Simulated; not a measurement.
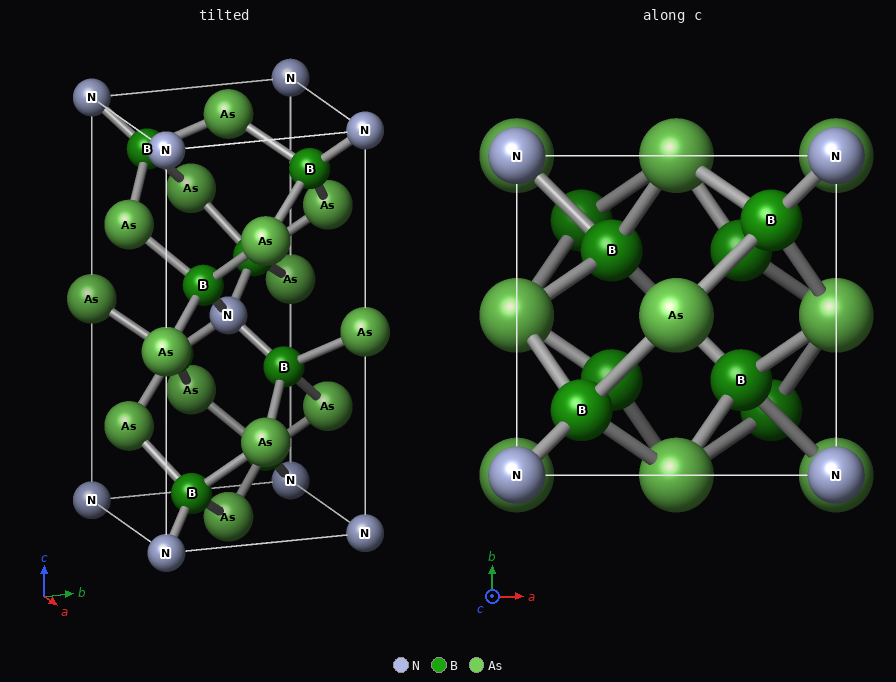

Figure: ball-and-stick view slightly off an axis and along the c axis. The conventional unit cell is outlined; an atom on or near a face, edge or corner is repeated at each equivalent position.

B₄As₃N, space group I-42m (No. 121), a = 4.522 Å, b = 4.522 Å, c = 8.899 Å, α = 90.00°, β = 90.00°, γ = 90.00°. Source of the structure: a structure type filled with these elements by a generator (whether the compound takes this form wasn't checked). Earlier steps of the study, as a rule a relaxation of our own, may have changed the cell and positions, so they can lie some per cent off the listed ones. An electronic-structure calculation with the program was run on it.

This one geometry was computed with an electronic-structure code (DFT, plane waves, PAW) at five levels of theory: PBE, PBE with spin-orbit coupling, PBE0, r2SCAN and HSE06. It was relaxed beforehand with r2SCAN.

Question: Which level gives the highest pressure at this volume, and what does that say about its equilibrium volume?

Answer: Highest: PBE (2.1 GPa) and PBE with spin-orbit coupling (2.1 GPa), which points to the largest equilibrium volume. Lowest, with the smallest volume: PBE0 (-2.0 GPa) and HSE06 (-2.0 GPa). Levels within 0.5 GPa of each other can't be told apart.

Question: How does the band gap change with the level of theory?

Answer: PBE with spin-orbit coupling: a gap of 1.17 eV, direct; PBE: a gap of 1.24 eV, direct; r2SCAN: a gap of 1.53 eV, indirect, though the smallest direct gap is only 9 meV larger; HSE06: a gap of 2.03 eV, indirect, though the smallest direct gap is only 2 meV larger; PBE0: a gap of 2.72 eV, indirect, though the smallest direct gap is only 2 meV larger.

Question: Collect the results in a table.

Answer:
| level | cutoff (eV) | k-mesh of the run's cell | gap (eV) | pressure (GPa) |
| --- | --- | --- | --- | --- |
| PBE | 420 | 8×8×8 | 1.24 | 2.1 |
| PBE with spin-orbit coupling | 420 | 8×8×8 | 1.17 | 2.1 |
| PBE0 | 420 | 4×4×4 | 2.72 | -2.0 |
| r2SCAN | 500 | 8×8×8 | 1.53 | 0.0 |
| HSE06 | 420 | 4×4×4 | 2.03 | -2.0 |

Gaps are taken on the k-mesh, the band path or extra points of each run.

Run times: 5 timed runs behind this (inputs of 8 atoms) needed 11 to 84 s of wall time each (median 44 s), on 4 threads of Arm Neoverse V2. For example: PBE band structure, 11 s; r2SCAN single point, 15 s; HSE06 single point, 82 s; PBE0 single point, 84 s. Launch command: `dft run input.yaml --threads 4 --pin off --max-ram 6451MiB --backend cpu --events-out ev --progress --plain --runs-dir out`. The times give a sense of scale, and aren't a controlled comparison. The hosts were shared with other jobs. The program was a development build.
